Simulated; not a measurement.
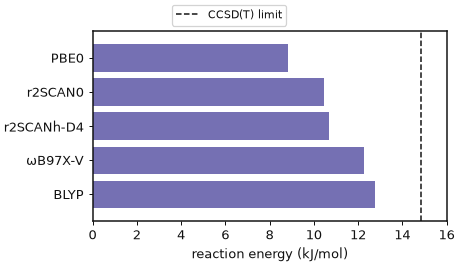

Electronic reaction energy of CH₇BFGeN (B[NH][GeH]([CH3])[F]) → CH₇BFGeN (C[N]([GeH3])BF) (SMILES in brackets) at several levels (functionals in def2-TZVPP unless a basis is named), isolated molecules at PBE0-D4 triple-zeta geometries, minima by their frequencies, no zero-point or thermal terms. The line is frozen-core CCSD(T) at the basis limit (MP2 extrapolated from triple and quadruple zeta, plus CCSD(T) less MP2 in a smaller set). No dispersion term is added to PBE0, r2SCAN0 and BLYP.

What range do the values span, the line included?

From 8.8 kJ/mol (PBE0) to 14.8 kJ/mol (CCSD(T) limit).

What do zero-point energy and temperature add?

Zero-point change −3.8 kJ/mol; at 298.15 K and 1 bar the CCSD(T) limit plus thermal terms gives an enthalpy of reaction of 9.9 and a free energy of 11.6 kJ/mol (harmonic PBE0-D4 modes, ideal gas).

Caveats: no scalar relativity up to krypton; outer-core shells are correlated without core-valence functions, which makes the correlated values less sure; one conformer of each flexible molecule.
